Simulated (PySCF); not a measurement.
# C₂H₃Ga: NMR shifts at several levels of theory, part 2 of 2

PySCF 2.14.0. Atoms count from 0. The steps go on from the part before.

### Step 10. Shielding tensors: KT3/pcSseg-2

The job: settings as JSON, then the geometry in Å.

```
{"job": {"kind": "nmr", "xc": "KT3", "basis": "pcSseg-2", "pop": false}, "charge": 0, "multiplicity": 1}
C     -1.579008     0.176957     1.039129
C     -0.524766     0.070971     0.432696
Ga     1.122216    -0.127927    -0.527501
H     -2.506164     0.263644     1.578956
H      1.547274     1.007382    -1.513432
H      1.964890    -1.420679    -0.281583
```

Method: GIAO KT3/pcSseg-2 NMR shielding, non-relativistic, gas phase.

The log of the run:

```text
coarse grid: 25192 points
cycle   1  E = -2011.6936866136  dE = -3.970e-01  |g| = 7.764e-01  |ddm| = 2.709e+00
cycle   2  E = -2011.4663705795  dE =  2.273e-01  |g| = 1.288e+00  |ddm| = 1.144e+00
cycle   3  E = -2011.7678967437  dE = -3.015e-01  |g| = 1.574e-01  |ddm| = 8.456e-01
cycle   4  E = -2011.7659763137  dE =  1.920e-03  |g| = 1.846e-01  |ddm| = 2.117e-01
cycle   5  E = -2011.7754360506  dE = -9.460e-03  |g| = 2.690e-02  |ddm| = 1.227e-01
cycle   6  E = -2011.7756559224  dE = -2.199e-04  |g| = 9.956e-03  |ddm| = 3.236e-02
cycle   7  E = -2011.7756702841  dE = -1.436e-05  |g| = 2.530e-03  |ddm| = 7.777e-03
cycle   8  E = -2011.7756718708  dE = -1.587e-06  |g| = 4.060e-04  |ddm| = 2.074e-03
final grid: 51824 points
cycle   9  E = -2011.7756647561  dE =  8.298e-08  |g| = 9.363e-04  |ddm| = 2.080e-03
cycle  10  E = -2011.7756636857  dE =  1.070e-06  |g| = 2.464e-03  |ddm| = 1.607e-03
cycle  11  E = -2011.7756648454  dE = -1.160e-06  |g| = 4.857e-04  |ddm| = 1.406e-03
cycle  12  E = -2011.7756648942  dE = -4.881e-08  |g| = 3.724e-05  |ddm| = 2.711e-04
cycle  13  E = -2011.7756648947  dE = -4.443e-10  |g| = 4.064e-06  |ddm| = 4.021e-05
converged SCF energy = -2011.7756648947

GIAO shielding tensors (ppm)
atom      isotropic    diamagn.    paramagn.     s11        s22        s33       span
  0 C       79.889     266.332    -186.443      8.537     12.081    219.049    210.512
  1 C       87.835     263.161    -175.326    -14.706     -1.630    279.841    294.547
  2 Ga    1296.570    2642.704   -1346.134   1089.786   1335.873   1464.049    374.263
  3 H       28.343      31.019      -2.676     23.892     24.403     36.734     12.842
  4 H       25.763      27.947      -2.183     20.533     21.464     35.294     14.762
  5 H       25.749      27.888      -2.140     20.533     21.450     35.262     14.729
```

Run time: 11 s. Hardware: 1 thread of Arm Neoverse V2, shared host; peak memory 0.68 GiB.

In short: δ C0 101.4, C1 93.5, Ga2 422, H4 5.60, H3 3.01 ppm (means over like atoms).

### Step 11. Nuclear shieldings: B97-D/pcSseg-2

The job, as its differences from that of step 10:

```diff
@@ -1,2 +1,2 @@
-{"job": {"kind": "nmr", "xc": "KT3", "basis": "pcSseg-2", "pop": false}, "charge": 0, "multiplicity": 1}
+{"job": {"kind": "nmr", "xc": "B97-D", "basis": "pcSseg-2", "pop": false}, "charge": 0, "multiplicity": 1}
 C     -1.579008     0.176957     1.039129
```

Method: GIAO B97-D/pcSseg-2 NMR shielding, non-relativistic, gas phase.

The log of the run:

```text
coarse grid: 25192 points
cycle   1  E = -2003.6488704949  dE = -3.898e-01  |g| = 1.068e+00  |ddm| = 2.111e+00
cycle   2  E = -2003.3265734735  dE =  3.223e-01  |g| = 1.792e+00  |ddm| = 1.351e+00
cycle   3  E = -2003.7440437534  dE = -4.175e-01  |g| = 2.011e-01  |ddm| = 1.055e+00
cycle   4  E = -2003.7385917600  dE =  5.452e-03  |g| = 2.552e-01  |ddm| = 3.135e-01
cycle   5  E = -2003.7562839306  dE = -1.769e-02  |g| = 4.883e-02  |ddm| = 1.690e-01
cycle   6  E = -2003.7569483210  dE = -6.644e-04  |g| = 1.589e-02  |ddm| = 5.296e-02
cycle   7  E = -2003.7569908510  dE = -4.253e-05  |g| = 1.908e-03  |ddm| = 1.335e-02
cycle   8  E = -2003.7569919199  dE = -1.069e-06  |g| = 5.396e-04  |ddm| = 2.360e-03
final grid: 51824 points
cycle   9  E = -2003.7569359158  dE =  1.892e-08  |g| = 1.078e-03  |ddm| = 2.898e-03
cycle  10  E = -2003.7569346964  dE =  1.219e-06  |g| = 2.768e-03  |ddm| = 1.763e-03
cycle  11  E = -2003.7569360125  dE = -1.316e-06  |g| = 5.915e-04  |ddm| = 1.520e-03
cycle  12  E = -2003.7569360886  dE = -7.608e-08  |g| = 5.998e-05  |ddm| = 3.404e-04
cycle  13  E = -2003.7569360898  dE = -1.181e-09  |g| = 6.811e-06  |ddm| = 6.344e-05
cycle  14  E = -2003.7569360898  dE =  4.547e-13  |g| = 3.997e-06  |ddm| = 1.116e-05
converged SCF energy = -2003.7569360898

GIAO shielding tensors (ppm)
atom      isotropic    diamagn.    paramagn.     s11        s22        s33       span
  0 C       72.707     261.678    -188.971     -0.353      2.804    215.671    216.024
  1 C       79.479     256.966    -177.488    -26.962    -13.510    278.908    305.870
  2 Ga    1210.773    2641.507   -1430.734    982.756   1227.075   1422.487    439.731
  3 H       28.510      31.554      -3.044     24.262     24.736     36.532     12.270
  4 H       25.453      27.989      -2.536     20.194     21.277     34.887     14.693
  5 H       25.438      27.941      -2.503     20.195     21.263     34.855     14.660
```

Wall time 12 s (1 thread of Arm Neoverse V2, shared host); peak memory 0.68 GiB.

Key values: δ C0 106.3, C1 99.5, Ga2 470, H4 5.95, H3 2.89 ppm (means over like atoms).

### Step 12. Shielding tensors: B3LYP/pcSseg-2

The job, as its differences from that of step 11:

```diff
@@ -1,2 +1,2 @@
-{"job": {"kind": "nmr", "xc": "B97-D", "basis": "pcSseg-2", "pop": false}, "charge": 0, "multiplicity": 1}
+{"job": {"kind": "nmr", "xc": "B3LYP", "basis": "pcSseg-2", "pop": false}, "charge": 0, "multiplicity": 1}
 C     -1.579008     0.176957     1.039129
```

With the program's defaults for keys left out, this is: GIAO B3LYP/pcSseg-2 NMR shielding, non-relativistic, gas phase.

The log of the run:

```text
coarse grid: 25192 points
cycle   1  E = -2002.8012109436  dE = -3.857e-01  |g| = 1.253e+00  |ddm| = 2.074e+00
cycle   2  E = -2002.6480443381  dE =  1.532e-01  |g| = 1.786e+00  |ddm| = 1.187e+00
cycle   3  E = -2002.9161135643  dE = -2.681e-01  |g| = 9.505e-02  |ddm| = 7.409e-01
cycle   4  E = -2002.9169438454  dE = -8.303e-04  |g| = 2.052e-02  |ddm| = 6.415e-02
cycle   5  E = -2002.9169663643  dE = -2.252e-05  |g| = 1.881e-02  |ddm| = 2.478e-02
cycle   6  E = -2002.9170551678  dE = -8.880e-05  |g| = 1.456e-03  |ddm| = 1.247e-02
cycle   7  E = -2002.9170556823  dE = -5.145e-07  |g| = 3.031e-04  |ddm| = 1.351e-03
final grid: 51824 points
cycle   8  E = -2002.9170394873  dE =  4.581e-08  |g| = 5.652e-04  |ddm| = 1.815e-03
cycle   9  E = -2002.9170391688  dE =  3.185e-07  |g| = 1.294e-03  |ddm| = 1.251e-03
cycle  10  E = -2002.9170395602  dE = -3.914e-07  |g| = 1.557e-04  |ddm| = 8.241e-04
cycle  11  E = -2002.9170395661  dE = -5.905e-09  |g| = 2.258e-05  |ddm| = 1.364e-04
cycle  12  E = -2002.9170395662  dE = -8.959e-11  |g| = 3.450e-06  |ddm| = 1.295e-05
converged SCF energy = -2002.9170395662

GIAO shielding tensors (ppm)
atom      isotropic    diamagn.    paramagn.     s11        s22        s33       span
  0 C       66.291     260.146    -193.855     -9.388     -7.301    215.562    224.950
  1 C       76.005     258.101    -182.096    -34.488    -22.958    285.462    319.949
  2 Ga    1226.425    2638.201   -1411.776    992.470   1248.103   1438.701    446.231
  3 H       28.534      31.598      -3.064     24.298     24.720     36.583     12.285
  4 H       25.587      27.831      -2.244     20.355     21.288     35.118     14.763
  5 H       25.572      27.793      -2.221     20.357     21.275     35.086     14.729
```

Wall time 7.7 s (1 thread of Arm Neoverse V2, shared host); peak memory 0.79 GiB.

In short: δ C0 112.9, C1 103.2, Ga2 468, H4 5.81, H3 2.86 ppm (means over like atoms).

### Step 13. Comparing the runs: NMR shifts

Shifts (ppm), means over like atoms, with basis size and wall time:

```csv
run,C0,C1,H4,H3,Ga2,functions,time
HF/pcSseg-2,119.8,95.6,4.96,3.06,335,177,4.4 s
LDA/pcSseg-2,120.0,112.9,6.54,2.95,594,177,10 s
PBE/pcSseg-2,112.2,104.8,6.08,2.89,501,177,12 s
BLYP/pcSseg-2,110.1,105.0,6.08,2.94,500,177,12 s
BP86/pcSseg-2,111.9,104.3,6.15,2.92,502,177,12 s
OPBE/pcSseg-2,106.6,97.9,5.69,2.69,427,177,11 s
KT2/pcSseg-2,106.2,97.1,6.01,3.26,479,177,11 s
KT3/pcSseg-2,101.4,93.5,5.60,3.01,422,177,11 s
B97-D/pcSseg-2,106.3,99.5,5.95,2.89,470,177,12 s
B3LYP/pcSseg-2,112.9,103.2,5.81,2.86,468,177,7.7 s
```

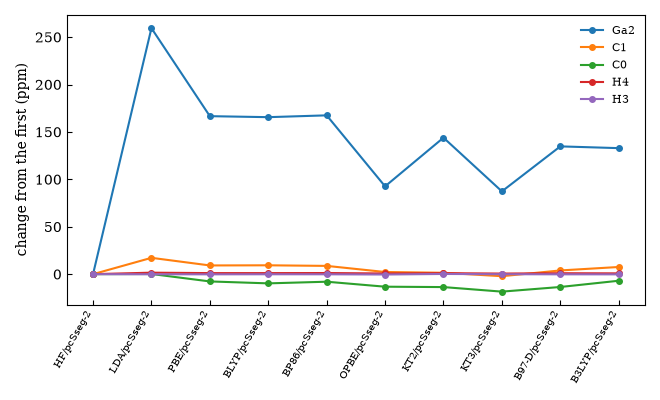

How the tabulated atoms move from run to run.

### Step 14. Results

The summary covers parts 1 to 2.

```
                                                            quantity                   value
                                                         point group                     C2v
                                rotational constants (main isotopes)  132.11, 3.63, 3.53 GHz
                                13C shifts against TMS (HF/pcSseg-2)         119.8, 95.6 ppm
1H shifts against TMS (HF/pcSseg-2, means over atoms taken as alike)          4.96, 3.06 ppm
                             71Ga shifts against GaH4- (HF/pcSseg-2)                 335 ppm
                                           range of the shift of Ga2          335 to 594 ppm
```

What this shows: Single values in the summary come from the first run of each kind that ended normally (HF/pcSseg-2), which need not be the best level. Relaxing lowered the energy by 0.102 eV in 7 steps; the close pair that moved most is C0–C1, from 1.186 to 1.221 Å. No frequency check was run at this level, so the end point may be a saddle. At HF/pcSseg-2: Shielding is most anisotropic at C1 (span 311 ppm, paramagnetic term -159 ppm). Across the 10 runs the shift of Ga2 moves most, between 335 (HF/pcSseg-2) and 594 ppm (LDA/pcSseg-2). Spin-orbit coupling is left out, which matters for shieldings and couplings at and beside the heavy atoms.
